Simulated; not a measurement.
## Molecular dynamics, with input and output: AlN$_{2}$H$_{6}$ (part 1 of 4)

AlN$_{2}$H$_{6}$, multiplicity 2, computed with UKS PBE0-D4/6-31G*.

It belongs to a series of runs on one base structure; here: dynamics from the highest image of the converged band. Figures and captions count atoms from 1; the log counts them from 0 in places.

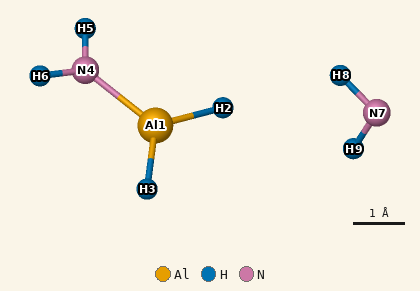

**Figure 1.** The starting structure (ball-and-stick view, seen at a tilt; atoms are numbered from 1 in the order of the input). Sticks mark near contacts. Bond lengths as drawn: Al–H 1.59 to 1.60 Å, Al–N 1.77 Å and H–N 1.01 to 1.03 Å.

## Key numbers

```json
{"quantity": "outcome", "value": "finished"}
{"quantity": "mean temperature over the second half", "value": "57 K"}
{"quantity": "trajectory", "value": "200 steps, 100 fs"}
{"quantity": "ensemble", "value": "nve"}
{"quantity": "temperature in the input", "value": "100.0 K"}
{"quantity": "time step", "value": "0.5 fs"}
{"quantity": "potential energy (last step)", "value": "−9665.5677 eV"}
{"quantity": "mean-field energy (last step)", "value": "−9665.5010 eV"}
{"quantity": "⟨S²⟩ (last step)", "value": "0.753"}
{"quantity": "largest force (length of the vector) (last step)", "value": "1.107 eV/Å"}
{"quantity": "hardware", "value": "1 thread of AMD EPYC (Zen 5), 32 GiB of memory available, shared host"}
{"quantity": "wall time", "value": "3.6 min"}
{"quantity": "peak memory", "value": "0.17 GiB"}
```

So short a trajectory is not equilibrated.

## The input
```yaml
crystal:
  periodic: [false, false, false]
  atoms:
    - { symbol: Al, position_ang: [-0.242865, 0.163635, -0.097236] }
    - { symbol: H, position_ang: [-0.540468, 0.305801, 1.464063] }
    - { symbol: H, position_ang: [1.212613, 0.158011, -0.734568] }
    - { symbol: "N", position_ang: [-1.641775, 0.01277, -1.178717] }
    - { symbol: H, position_ang: [-2.606797, 0.008976, -0.878046] }
    - { symbol: H, position_ang: [-1.584711, -0.084133, -2.183334] }
    - { symbol: "N", position_ang: [0.499044, -0.416608, 4.232982] }
    - { symbol: H, position_ang: [-0.294506, -0.704484, 3.641396] }
    - { symbol: H, position_ang: [0.644363, 0.556033, 3.92346] }
magnetization:
  spin_polarized: true
  initial_magnetization: 1
basis:
  gaussian: { orbitals: "6-31G*" }
hamiltonian:
  xc: pbe0
  dispersion: d4
md:
  timestep: 0.5
  n_steps: 200
  ensemble: nve
  temperature: 100.0
  initial_velocities: maxwell_boltzmann
  seed: 11666
```

Launch command:
```bash
dft run input.yaml --threads 1 --pin off --max-ram 2048MiB --backend cpu --events-out ev --progress --plain --runs-dir out
```

## What the program printed
```
Engine: dft, x86_64-unknown-linux-gnu
Functional definition: PBE0
  parameter a = 0.25
  parameter kappa = 0.804
  parameter beta = 0.06672455060314922
  exchange = (1 - a)*pbe_x(kappa = kappa, mu = beta*pi^2/3) + a*exact_x
  correlation = pbe_c(beta = beta)
692 factors; integrals over basis functions are off by at most 5.8e-4 eV
mean field evaluation 1: about -9658.1347 eV, gradient 4.3e1 eV
mean field evaluation 2: about -9641.1323 eV, gradient 6.8e1 eV
mean field evaluation 4: about -9665.4911 eV, gradient 3.9e0 eV
mean field evaluation 8: about -9665.5619 eV, gradient 8.5e-2 eV
mean field evaluation 16: about -9665.5619 eV, gradient 8.7e-5 eV
mean field -9665.56194534 eV, -355.2028499380 hartree, gradient 8.7e-5 eV, S^2 0.753176; 0 other end points of the search recorded, 0 dependent functions left out
the calculation of the forces begins
reference -9665.56197824 eV, -355.2028511471 hartree; 17, 16 occupied and 44, 45 virtual orbitals, 692 factors
md step     0: t =     0.00 fs  T =   100.0 K  F+E_penalty+E_count = -9665.63362203 eV  E_kin = 0.090482 eV  conserved = -9665.54314003 eV  (30 SCF iters)
these checks for a lower state are left out or cut short: starts, cluster_reference, orbital_swaps, neighbouring_geometries, increment
692 factors; integrals over basis functions are off by at most 5.9e-4 eV
mean field -9665.56076174 eV, -355.2028064414 hartree, gradient 1.6e-5 eV, S^2 0.753174; 0 other end points of the search recorded, 0 dependent functions left out
the calculation of the forces begins
reference -9665.56079466 eV, -355.2028076513 hartree; 17, 16 occupied and 44, 45 virtual orbitals, 692 factors
md step     1: t =     0.50 fs  T =    98.7 K  F+E_penalty+E_count = -9665.63240634 eV  E_kin = 0.089298 eV  conserved = -9665.54310788 eV  (30 SCF iters)
[... from here on the SCF iterations and repeated set-up lines of each step are left out, up to the last step ...]
md step     2: t =     1.00 fs  T =    95.0 K  F+E_penalty+E_count = -9665.62896923 eV  E_kin = 0.085942 eV  conserved = -9665.54302724 eV  (29 SCF iters)
md step     3: t =     1.50 fs  T =    90.2 K  F+E_penalty+E_count = -9665.62455005 eV  E_kin = 0.081616 eV  conserved = -9665.54293388 eV  (30 SCF iters)
md step     4: t =     2.00 fs  T =    85.9 K  F+E_penalty+E_count = -9665.62058274 eV  E_kin = 0.077711 eV  conserved = -9665.54287172 eV  (29 SCF iters)
md step     5: t =     2.50 fs  T =    83.1 K  F+E_penalty+E_count = -9665.61802452 eV  E_kin = 0.075156 eV  conserved = -9665.54286894 eV  (29 SCF iters)
md step     6: t =     3.00 fs  T =    81.8 K  F+E_penalty+E_count = -9665.61692687 eV  E_kin = 0.074005 eV  conserved = -9665.54292165 eV  (29 SCF iters)
md step     7: t =     3.50 fs  T =    81.2 K  F+E_penalty+E_count = -9665.61649296 eV  E_kin = 0.073496 eV  conserved = -9665.54299685 eV  (29 SCF iters)
md step     8: t =     4.00 fs  T =    80.2 K  F+E_penalty+E_count = -9665.61557571 eV  E_kin = 0.072523 eV  conserved = -9665.54305278 eV  (30 SCF iters)
md step     9: t =     4.50 fs  T =    77.6 K  F+E_penalty+E_count = -9665.61331705 eV  E_kin = 0.070256 eV  conserved = -9665.54306125 eV  (29 SCF iters)
md step    10: t =     5.00 fs  T =    73.6 K  F+E_penalty+E_count = -9665.60958628 eV  E_kin = 0.066567 eV  conserved = -9665.54301965 eV  (29 SCF iters)
md step    11: t =     5.50 fs  T =    68.6 K  F+E_penalty+E_count = -9665.60503097 eV  E_kin = 0.062083 eV  conserved = -9665.54294761 eV  (29 SCF iters)
md step    12: t =     6.00 fs  T =    64.0 K  F+E_penalty+E_count = -9665.60077489 eV  E_kin = 0.057899 eV  conserved = -9665.54287625 eV  (29 SCF iters)
md step    13: t =     6.50 fs  T =    60.9 K  F+E_penalty+E_count = -9665.59793493 eV  E_kin = 0.055100 eV  conserved = -9665.54283449 eV  (28 SCF iters)
md step    14: t =     7.00 fs  T =    60.0 K  F+E_penalty+E_count = -9665.59716565 eV  E_kin = 0.054326 eV  conserved = -9665.54283922 eV  (30 SCF iters)
md step    15: t =     7.50 fs  T =    61.3 K  F+E_penalty+E_count = -9665.59839095 eV  E_kin = 0.055501 eV  conserved = -9665.54289040 eV  (29 SCF iters)
md step    16: t =     8.00 fs  T =    63.9 K  F+E_penalty+E_count = -9665.60080604 eV  E_kin = 0.057835 eV  conserved = -9665.54297072 eV  (31 SCF iters)
md step    17: t =     8.50 fs  T =    66.4 K  F+E_penalty+E_count = -9665.60315321 eV  E_kin = 0.060103 eV  conserved = -9665.54305046 eV  (31 SCF iters)
md step    18: t =     9.00 fs  T =    67.5 K  F+E_penalty+E_count = -9665.60419201 eV  E_kin = 0.061095 eV  conserved = -9665.54309713 eV  (30 SCF iters)
md step    19: t =     9.50 fs  T =    66.4 K  F+E_penalty+E_count = -9665.60320626 eV  E_kin = 0.060117 eV  conserved = -9665.54308880 eV  (30 SCF iters)
md step    20: t =    10.00 fs  T =    63.3 K  F+E_penalty+E_count = -9665.60033861 eV  E_kin = 0.057312 eV  conserved = -9665.54302631 eV  (31 SCF iters)
md step    21: t =    10.50 fs  T =    59.3 K  F+E_penalty+E_count = -9665.59656738 eV  E_kin = 0.053631 eV  conserved = -9665.54293687 eV  (31 SCF iters)
md step    22: t =    11.00 fs  T =    55.7 K  F+E_penalty+E_count = -9665.59327970 eV  E_kin = 0.050416 eV  conserved = -9665.54286330 eV  (29 SCF iters)
md step    23: t =    11.50 fs  T =    53.9 K  F+E_penalty+E_count = -9665.59161248 eV  E_kin = 0.048771 eV  conserved = -9665.54284169 eV  (29 SCF iters)
md step    24: t =    12.00 fs  T =    54.2 K  F+E_penalty+E_count = -9665.59190158 eV  E_kin = 0.049021 eV  conserved = -9665.54288058 eV  (28 SCF iters)
md step    25: t =    12.50 fs  T =    55.9 K  F+E_penalty+E_count = -9665.59355063 eV  E_kin = 0.050594 eV  conserved = -9665.54295628 eV  (29 SCF iters)
md step    26: t =    13.00 fs  T =    57.9 K  F+E_penalty+E_count = -9665.59539044 eV  E_kin = 0.052363 eV  conserved = -9665.54302753 eV  (30 SCF iters)
md step    27: t =    13.50 fs  T =    58.9 K  F+E_penalty+E_count = -9665.59630978 eV  E_kin = 0.053251 eV  conserved = -9665.54305882 eV  (29 SCF iters)
md step    28: t =    14.00 fs  T =    58.3 K  F+E_penalty+E_count = -9665.59580625 eV  E_kin = 0.052769 eV  conserved = -9665.54303722 eV  (30 SCF iters)
md step    29: t =    14.50 fs  T =    56.6 K  F+E_penalty+E_count = -9665.59419662 eV  E_kin = 0.051222 eV  conserved = -9665.54297482 eV  (29 SCF iters)
md step    30: t =    15.00 fs  T =    54.7 K  F+E_penalty+E_count = -9665.59243825 eV  E_kin = 0.049538 eV  conserved = -9665.54289990 eV  (30 SCF iters)
md step    31: t =    15.50 fs  T =    54.0 K  F+E_penalty+E_count = -9665.59169276 eV  E_kin = 0.048849 eV  conserved = -9665.54284356 eV  (29 SCF iters)
md step    32: t =    16.00 fs  T =    55.3 K  F+E_penalty+E_count = -9665.59283753 eV  E_kin = 0.050009 eV  conserved = -9665.54282844 eV  (28 SCF iters)
md step    33: t =    16.50 fs  T =    58.8 K  F+E_penalty+E_count = -9665.59610747 eV  E_kin = 0.053246 eV  conserved = -9665.54286156 eV  (28 SCF iters)
md step    34: t =    17.00 fs  T =    64.2 K  F+E_penalty+E_count = -9665.60098242 eV  E_kin = 0.058050 eV  conserved = -9665.54293249 eV  (28 SCF iters)
md step    35: t =    17.50 fs  T =    70.0 K  F+E_penalty+E_count = -9665.60635372 eV  E_kin = 0.063338 eV  conserved = -9665.54301597 eV  (30 SCF iters)
md step    36: t =    18.00 fs  T =    75.0 K  F+E_penalty+E_count = -9665.61092417 eV  E_kin = 0.067844 eV  conserved = -9665.54307972 eV  (28 SCF iters)
md step    37: t =    18.50 fs  T =    78.0 K  F+E_penalty+E_count = -9665.61371421 eV  E_kin = 0.070618 eV  conserved = -9665.54309652 eV  (29 SCF iters)
md step    38: t =    19.00 fs  T =    78.9 K  F+E_penalty+E_count = -9665.61448070 eV  E_kin = 0.071423 eV  conserved = -9665.54305743 eV  (30 SCF iters)
md step    39: t =    19.50 fs  T =    78.3 K  F+E_penalty+E_count = -9665.61384397 eV  E_kin = 0.070864 eV  conserved = -9665.54297995 eV  (29 SCF iters)
md step    40: t =    20.00 fs  T =    77.5 K  F+E_penalty+E_count = -9665.61300923 eV  E_kin = 0.070107 eV  conserved = -9665.54290259 eV  (30 SCF iters)
md step    41: t =    20.50 fs  T =    77.7 K  F+E_penalty+E_count = -9665.61316903 eV  E_kin = 0.070302 eV  conserved = -9665.54286675 eV  (28 SCF iters)
md step    42: t =    21.00 fs  T =    79.6 K  F+E_penalty+E_count = -9665.61487534 eV  E_kin = 0.071983 eV  conserved = -9665.54289213 eV  (31 SCF iters)
md step    43: t =    21.50 fs  T =    82.6 K  F+E_penalty+E_count = -9665.61773738 eV  E_kin = 0.074772 eV  conserved = -9665.54296553 eV  (30 SCF iters)
md step    44: t =    22.00 fs  T =    85.7 K  F+E_penalty+E_count = -9665.62062250 eV  E_kin = 0.077574 eV  conserved = -9665.54304867 eV  (29 SCF iters)
md step    45: t =    22.50 fs  T =    87.5 K  F+E_penalty+E_count = -9665.62224108 eV  E_kin = 0.079141 eV  conserved = -9665.54310034 eV  (30 SCF iters)
md step    46: t =    23.00 fs  T =    87.0 K  F+E_penalty+E_count = -9665.62178120 eV  E_kin = 0.078684 eV  conserved = -9665.54309764 eV  (29 SCF iters)
md step    47: t =    23.50 fs  T =    84.2 K  F+E_penalty+E_count = -9665.61926990 eV  E_kin = 0.076226 eV  conserved = -9665.54304416 eV  (28 SCF iters)
md step    48: t =    24.00 fs  T =    80.2 K  F+E_penalty+E_count = -9665.61552775 eV  E_kin = 0.072563 eV  conserved = -9665.54296434 eV  (30 SCF iters)
md step    49: t =    24.50 fs  T =    76.2 K  F+E_penalty+E_count = -9665.61179463 eV  E_kin = 0.068904 eV  conserved = -9665.54289062 eV  (29 SCF iters)
md step    50: t =    25.00 fs  T =    73.4 K  F+E_penalty+E_count = -9665.60922264 eV  E_kin = 0.066372 eV  conserved = -9665.54285053 eV  (29 SCF iters)
md step    51: t =    25.50 fs  T =    72.5 K  F+E_penalty+E_count = -9665.60844015 eV  E_kin = 0.065582 eV  conserved = -9665.54285795 eV  (30 SCF iters)
md step    52: t =    26.00 fs  T =    73.4 K  F+E_penalty+E_count = -9665.60933149 eV  E_kin = 0.066422 eV  conserved = -9665.54290908 eV  (30 SCF iters)
md step    53: t =    26.50 fs  T =    75.3 K  F+E_penalty+E_count = -9665.61109723 eV  E_kin = 0.068114 eV  conserved = -9665.54298358 eV  (30 SCF iters)
md step    54: t =    27.00 fs  T =    76.8 K  F+E_penalty+E_count = -9665.61257774 eV  E_kin = 0.069527 eV  conserved = -9665.54305053 eV  (30 SCF iters)
md step    55: t =    27.50 fs  T =    77.0 K  F+E_penalty+E_count = -9665.61273996 eV  E_kin = 0.069661 eV  conserved = -9665.54307934 eV  (29 SCF iters)
md step    56: t =    28.00 fs  T =    75.3 K  F+E_penalty+E_count = -9665.61115166 eV  E_kin = 0.068098 eV  conserved = -9665.54305350 eV  (30 SCF iters)
md step    57: t =    28.50 fs  T =    72.1 K  F+E_penalty+E_count = -9665.60822911 eV  E_kin = 0.065248 eV  conserved = -9665.54298139 eV  (29 SCF iters)
md step    58: t =    29.00 fs  T =    68.7 K  F+E_penalty+E_count = -9665.60509720 eV  E_kin = 0.062201 eV  conserved = -9665.54289640 eV  (30 SCF iters)
md step    59: t =    29.50 fs  T =    66.6 K  F+E_penalty+E_count = -9665.60306983 eV  E_kin = 0.060228 eV  conserved = -9665.54284204 eV  (29 SCF iters)
md step    60: t =    30.00 fs  T =    66.5 K  F+E_penalty+E_count = -9665.60298311 eV  E_kin = 0.060135 eV  conserved = -9665.54284805 eV  (30 SCF iters)
md step    61: t =    30.50 fs  T =    68.3 K  F+E_penalty+E_count = -9665.60474337 eV  E_kin = 0.061831 eV  conserved = -9665.54291243 eV  (29 SCF iters)
md step    62: t =    31.00 fs  T =    71.1 K  F+E_penalty+E_count = -9665.60735742 eV  E_kin = 0.064355 eV  conserved = -9665.54300257 eV  (29 SCF iters)
md step    63: t =    31.50 fs  T =    73.3 K  F+E_penalty+E_count = -9665.60942896 eV  E_kin = 0.066355 eV  conserved = -9665.54307444 eV  (29 SCF iters)
md step    64: t =    32.00 fs  T =    73.8 K  F+E_penalty+E_count = -9665.60983413 eV  E_kin = 0.066738 eV  conserved = -9665.54309617 eV  (32 SCF iters)
md step    65: t =    32.50 fs  T =    72.0 K  F+E_penalty+E_count = -9665.60821870 eV  E_kin = 0.065157 eV  conserved = -9665.54306149 eV  (29 SCF iters)
md step    66: t =    33.00 fs  T =    68.7 K  F+E_penalty+E_count = -9665.60510507 eV  E_kin = 0.062116 eV  conserved = -9665.54298865 eV  (30 SCF iters)
md step    67: t =    33.50 fs  T =    64.9 K  F+E_penalty+E_count = -9665.60161871 eV  E_kin = 0.058710 eV  conserved = -9665.54290878 eV  (29 SCF iters)
md step    68: t =    34.00 fs  T =    62.1 K  F+E_penalty+E_count = -9665.59900373 eV  E_kin = 0.056151 eV  conserved = -9665.54285270 eV  (30 SCF iters)
md step    69: t =    34.50 fs  T =    61.1 K  F+E_penalty+E_count = -9665.59813801 eV  E_kin = 0.055298 eV  conserved = -9665.54284016 eV  (30 SCF iters)
md step    70: t =    35.00 fs  T =    62.3 K  F+E_penalty+E_count = -9665.59921955 eV  E_kin = 0.056345 eV  conserved = -9665.54287423 eV  (30 SCF iters)
md step    71: t =    35.50 fs  T =    65.0 K  F+E_penalty+E_count = -9665.60171830 eV  E_kin = 0.058778 eV  conserved = -9665.54294043 eV  (30 SCF iters)
md step    72: t =    36.00 fs  T =    68.1 K  F+E_penalty+E_count = -9665.60460674 eV  E_kin = 0.061596 eV  conserved = -9665.54301094 eV  (29 SCF iters)
md step    73: t =    36.50 fs  T =    70.5 K  F+E_penalty+E_count = -9665.60679952 eV  E_kin = 0.063746 eV  conserved = -9665.54305393 eV  (29 SCF iters)
md step    74: t =    37.00 fs  T =    71.4 K  F+E_penalty+E_count = -9665.60765000 eV  E_kin = 0.064603 eV  conserved = -9665.54304674 eV  (28 SCF iters)
md step    75: t =    37.50 fs  T =    71.1 K  F+E_penalty+E_count = -9665.60729457 eV  E_kin = 0.064306 eV  conserved = -9665.54298872 eV  (30 SCF iters)
md step    76: t =    38.00 fs  T =    70.5 K  F+E_penalty+E_count = -9665.60665057 eV  E_kin = 0.063745 eV  conserved = -9665.54290591 eV  (29 SCF iters)
md step    77: t =    38.50 fs  T =    70.9 K  F+E_penalty+E_count = -9665.60700592 eV  E_kin = 0.064165 eV  conserved = -9665.54284119 eV  (29 SCF iters)
md step    78: t =    39.00 fs  T =    73.5 K  F+E_penalty+E_count = -9665.60935945 eV  E_kin = 0.066528 eV  conserved = -9665.54283157 eV  (30 SCF iters)
md step    79: t =    39.50 fs  T =    78.4 K  F+E_penalty+E_count = -9665.61385497 eV  E_kin = 0.070968 eV  conserved = -9665.54288665 eV  (29 SCF iters)
md step    80: t =    40.00 fs  T =    84.7 K  F+E_penalty+E_count = -9665.61963705 eV  E_kin = 0.076655 eV  conserved = -9665.54298218 eV  (29 SCF iters)
md step    81: t =    40.50 fs  T =    90.8 K  F+E_penalty+E_count = -9665.62522082 eV  E_kin = 0.082146 eV  conserved = -9665.54307439 eV  (30 SCF iters)
md step    82: t =    41.00 fs  T =    95.1 K  F+E_penalty+E_count = -9665.62916287 eV  E_kin = 0.086039 eV  conserved = -9665.54312410 eV  (29 SCF iters)
md step    83: t =    41.50 fs  T =    96.8 K  F+E_penalty+E_count = -9665.63066944 eV  E_kin = 0.087554 eV  conserved = -9665.54311496 eV  (29 SCF iters)
md step    84: t =    42.00 fs  T =    95.9 K  F+E_penalty+E_count = -9665.62985978 eV  E_kin = 0.086803 eV  conserved = -9665.54305717 eV  (29 SCF iters)
md step    85: t =    42.50 fs  T =    93.5 K  F+E_penalty+E_count = -9665.62761807 eV  E_kin = 0.084639 eV  conserved = -9665.54297885 eV  (29 SCF iters)
md step    86: t =    43.00 fs  T =    90.9 K  F+E_penalty+E_count = -9665.62515966 eV  E_kin = 0.082247 eV  conserved = -9665.54291255 eV  (30 SCF iters)
md step    87: t =    43.50 fs  T =    89.1 K  F+E_penalty+E_count = -9665.62352074 eV  E_kin = 0.080638 eV  conserved = -9665.54288301 eV  (29 SCF iters)
md step    88: t =    44.00 fs  T =    88.7 K  F+E_penalty+E_count = -9665.62316481 eV  E_kin = 0.080265 eV  conserved = -9665.54289985 eV  (30 SCF iters)
md step    89: t =    44.50 fs  T =    89.4 K  F+E_penalty+E_count = -9665.62383011 eV  E_kin = 0.080875 eV  conserved = -9665.54295478 eV  (29 SCF iters)
md step    90: t =    45.00 fs  T =    90.2 K  F+E_penalty+E_count = -9665.62466214 eV  E_kin = 0.081638 eV  conserved = -9665.54302396 eV  (30 SCF iters)
md step    91: t =    45.50 fs  T =    90.1 K  F+E_penalty+E_count = -9665.62459157 eV  E_kin = 0.081516 eV  conserved = -9665.54307553 eV  (29 SCF iters)
md step    92: t =    46.00 fs  T =    88.1 K  F+E_penalty+E_count = -9665.62283388 eV  E_kin = 0.079752 eV  conserved = -9665.54308188 eV  (30 SCF iters)
md step    93: t =    46.50 fs  T =    84.3 K  F+E_penalty+E_count = -9665.61931449 eV  E_kin = 0.076281 eV  conserved = -9665.54303343 eV  (30 SCF iters)
md step    94: t =    47.00 fs  T =    79.4 K  F+E_penalty+E_count = -9665.61480645 eV  E_kin = 0.071859 eV  conserved = -9665.54294728 eV  (29 SCF iters)
md step    95: t =    47.50 fs  T =    74.9 K  F+E_penalty+E_count = -9665.61065542 eV  E_kin = 0.067793 eV  conserved = -9665.54286291 eV  (30 SCF iters)
md step    96: t =    48.00 fs  T =    72.2 K  F+E_penalty+E_count = -9665.60816812 eV  E_kin = 0.065345 eV  conserved = -9665.54282314 eV  (29 SCF iters)
md step    97: t =    48.50 fs  T =    72.0 K  F+E_penalty+E_count = -9665.60795711 eV  E_kin = 0.065107 eV  conserved = -9665.54284995 eV  (28 SCF iters)
md step    98: t =    49.00 fs  T =    73.7 K  F+E_penalty+E_count = -9665.60960663 eV  E_kin = 0.066676 eV  conserved = -9665.54293113 eV  (29 SCF iters)
md step    99: t =    49.50 fs  T =    76.1 K  F+E_penalty+E_count = -9665.61185868 eV  E_kin = 0.068831 eV  conserved = -9665.54302750 eV  (29 SCF iters)
md step   100: t =    50.00 fs  T =    77.5 K  F+E_penalty+E_count = -9665.61321237 eV  E_kin = 0.070117 eV  conserved = -9665.54309524 eV  (30 SCF iters)
md step   101: t =    50.50 fs  T =    76.8 K  F+E_penalty+E_count = -9665.61260134 eV  E_kin = 0.069494 eV  conserved = -9665.54310749 eV  (29 SCF iters)
```
